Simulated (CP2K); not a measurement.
Morpholine has these distinct C atoms: C1 (bonded to C, N and 2 H) and C2 (bonded to C, O and 2 H).

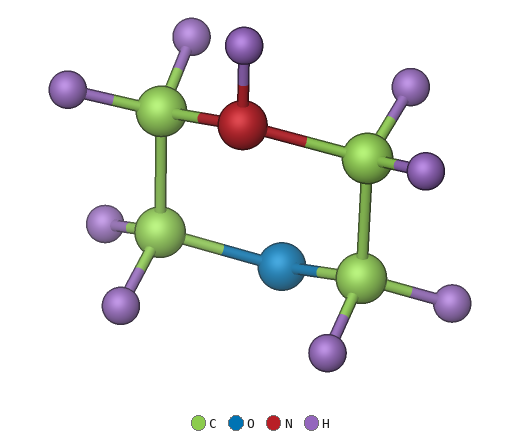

The molecule (carbon green, oxygen blue, nitrogen red, hydrogen purple).

```xyz
15

C     1.1945   -0.5501   -0.3395
C     0.0567   -1.4830    0.0606
O    -1.2215   -0.9356   -0.3065
C    -1.4083    0.3446    0.3212
C    -0.3050    1.3215   -0.0714
N     0.9914    0.7490    0.3149
H     1.2130   -0.4746   -1.4470
H     2.1541   -0.9749   -0.0098
H     0.0850   -1.6566    1.1529
H     0.1352   -2.4473   -0.4582
H    -1.4197    0.2199    1.4204
H    -2.3914    0.7049   -0.0093
H    -0.4519    2.2750    0.4572
H    -0.3804    1.5170   -1.1617
H     1.7484    1.3899    0.0763
```

Their partial C K spectra (CP2K XAS_TDP, all-electron GAPW, PBEh(45%), aug-cc-pVDZ, TDA, GW2X-corrected core level, no relativity) are given in random order, each times the number of alike atoms.

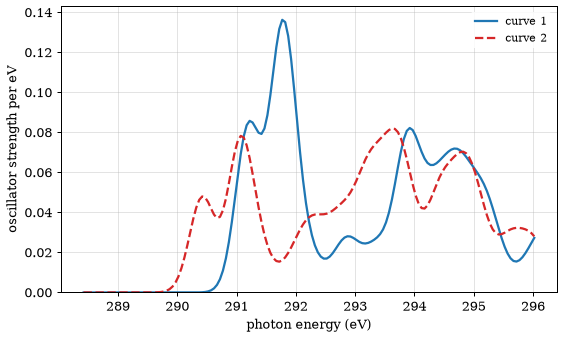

Gaussian full width 0.5 eV, oscillator strength per eV, alike atoms added, rows of zeros left out.

**Question.** Which curve belongs to which atom?

Curve 1: C2 (bonded to C, O and 2 H), leading line at 291.20 eV (f = 0.022 an atom), ionisation energy 293.17 eV, term value 1.97 eV. Curve 2: C1 (bonded to C, N and 2 H), leading line at 290.42 eV (f = 0.013 an atom), ionisation energy 292.55 eV, term value 2.13 eV. The leading line of an atom is its first one with 35 % of the strongest within 2.5 eV of its lowest line over the strength cut. A line lies at the core ionisation energy, which rises as an atom loses charge to its neighbours or to a π system, less the term value, which is large for a low π* or σ* orbital with weight on that atom.

Measured cost: 37 s on 2 threads of Arm Neoverse V2, shared host (CP2K, core-level spectrum, PBEh(45%), all-electron, C4H9NO, 15 atoms, basis aug-cc-pVDZ).

[Banner, clock and machine lines of the logs are left out without a mark of their own.]

[Logs are printed without paths, hosts, clocks, repeated set-up lines and the standing remarks that a program may print on its own settings, such as how far it seeks lower states.]

[Hosts, paths, dates, database ids (printed as entryN), source tags and the programs' standing remarks are cut or masked in the printed files.]
